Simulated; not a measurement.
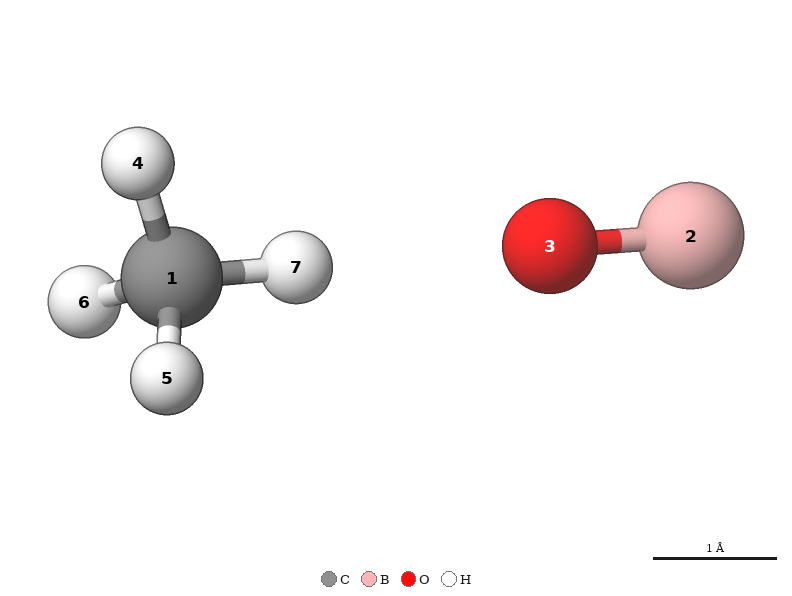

Numbered structure. State: charge −1, singlet. The geometry was computed by an optimisation with PBE0-D4/def2-TZVPD. No frequency run is at hand to confirm it as a minimum.

**How are the neighbours of atom 1 arranged?**

C1 has 4 neighbours (H4 at 1.09, H5 at 1.09, H6 at 1.09, H7 at 1.09 Å); the arrangement is tetrahedral.

**Which bond is the longest?**

B2–O3, 1.234 Å.

Time and hardware: the PBE0-D4/def2-TZVPD run behind this (7 atoms in its input) took 10 s of wall time on 2 threads of Arm Neoverse V2. The host was shared with other jobs. The program was a development build.
